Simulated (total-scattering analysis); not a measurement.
# Neighbours in liquid PbSiO₃

70 atoms of liquid PbSiO₃ at 1300 K were simulated by ab initio molecular dynamics, DFT, PBE, plane waves, PAW, Langevin thermostat, no spin, fixed volume, run in the unnamed code. The density is 5.88 g/cm³, the mean pressure 4.1 GPa. All curves are averages over 0.7 ps. That is long enough for bond lengths and angles, too short for slow changes of the network. How it was made: a classical melt of BaSiO3 with the elements renamed and the cell rescaled, rescaled to the set density and run at 1690 K first.

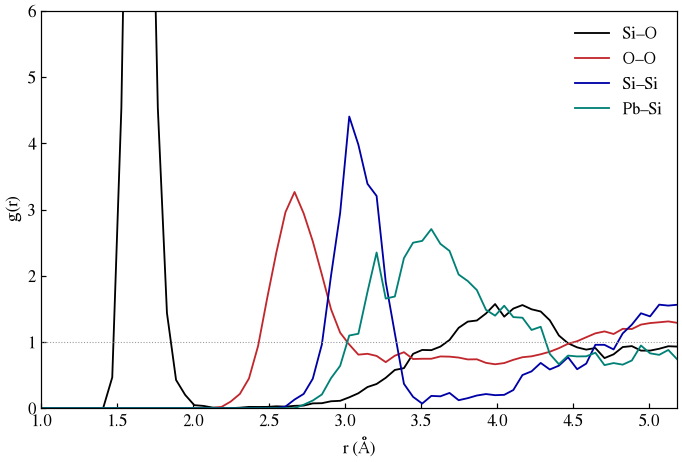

The first peak of Si–O runs out of the frame, up to g = 16. The Si–O curve has its first peak at 1.64 Å and its first minimum at 2.10 Å. Counting up to there gives 4.00 O atoms around each Si. Seen from O there are 1.33 Si: the same bonds, shared out over 3.00 times as many atoms. Between this shell and the next g(r) falls nearly to zero, so the count doesn't depend on the exact end. Pb–Pb and Pb–O are left out. O–O, Si–Si and Pb–Si pairs mostly aren't bonded: their first peaks are distances between second neighbours. Where g is still large at the end of a shell, the count depends much on where that end is set.

| pair a–b | first peak (Å) | end of the first shell (Å) | g there | b around a | a around b |
| --- | --- | --- | --- | --- | --- |
| Si–O | 1.64 | 2.10 | 0.03 | 4.00 | 1.33 |
| O–O | 2.67 | 3.28 | 0.76 | 5.46 | 5.46 |
| Si–Si | 3.04 | 3.56 | 0.15 | 2.14 | 2.14 |
| Pb–Si | 3.55 | 4.48 | 0.76 | 5.50 | 5.50 |

Run time: 66 min on 4 threads of Arm Neoverse V2, shared host (unnamed code, dynamics of 577 steps, PBE, SiPbO3, 70 atoms, k-mesh 1×1×1, cutoff 420 eV).
